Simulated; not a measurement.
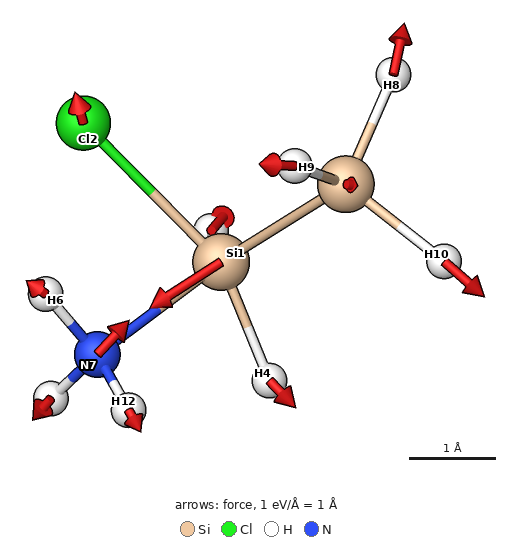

Starting geometry of Si2NH8Cl with the computed forces as red arrows. A ball-and-stick model, seen from a free direction.

The reaction that was planned forms Si1–N7, Cl2–H6 and breaks Si1–Cl2, H6–N7 (atoms numbered from 1 in input order).

These are results of RKS PBE0-D4/def2-SVP, not measurements.

The input:
```yaml
crystal:
  periodic: [false, false, false]
  atoms:
    - {symbol: Si, position_ang: [-0.817100, -0.244800, 0.144000]}
    - {symbol: Cl, position_ang: [0.143900, -2.189600, -0.631800]}
    - {symbol: H, position_ang: [-2.022500, -1.053800, 0.337600]}
    - {symbol: H, position_ang: [-1.547300, 1.077800, 0.079100]}
    - {symbol: Si, position_ang: [0.859800, 0.129300, 1.679600]}
    - {symbol: H, position_ang: [0.507500, -0.372600, -1.989600]}
    - {symbol: N, position_ang: [-0.160400, 0.343900, -1.710900]}
    - {symbol: H, position_ang: [0.825200, -0.841500, 2.771000]}
    - {symbol: H, position_ang: [2.210700, 0.115400, 1.105700]}
    - {symbol: H, position_ang: [0.693400, 1.450200, 2.296300]}
    - {symbol: H, position_ang: [-0.948300, 0.316400, -2.346900]}
    - {symbol: H, position_ang: [0.255200, 1.269400, -1.734000]}
basis:
  gaussian: {orbitals: def2-SVP}
hamiltonian: {xc: pbe0, dispersion: d4}
relax: {f_tol: 0.04, max_steps: 150, escape_saddle: false, constraints: [{distance: [0, 6]}, {distance: [1, 5]}, {distance: [0, 1]}, {distance: [5, 6]}]}
```

Run as
```bash
dft run in.yaml --threads 4 --pin off --events-out ev --progress --plain --max-ram 9574MiB
```

What follows when this structure is relaxed?

It isn't relaxed: the largest force vector, on Si1, is 1.02 eV/Å. The final displacements have little in common with the starting forces (cosine between the two patterns 0.11). The energy falls by 0.140 eV in 9 geometry steps. The largest force component left free by the constraints goes from 0.59 to 0.034 eV/Å. The largest move after the best rigid fit is that of H10, 0.39 Å. By element the largest moves are H 0.39 Å, Cl 0.18 Å, N 0.10 Å, Si 0.08 Å. Some distances before and after: Si1–Si5 2.304 → 2.337 Å, Si5–H10 1.467 → 1.499 Å, Si1–H3 1.465 → 1.494 Å, Si1–H4 1.512 → 1.536 Å. Bond angles that change, for instance: Si1–Si5–H9 114.1° → 105.9°, Cl2–Si1–Si5 93.3° → 88.4°, Cl2–Si1–H3 85.5° → 90.1°.

The PBE0-D4/def2-SVP run behind this (12 atoms in its input) took 41 s of wall time on 4 threads of Intel Xeon at 2.5 GHz. The host was shared with other jobs. The program was a development build.
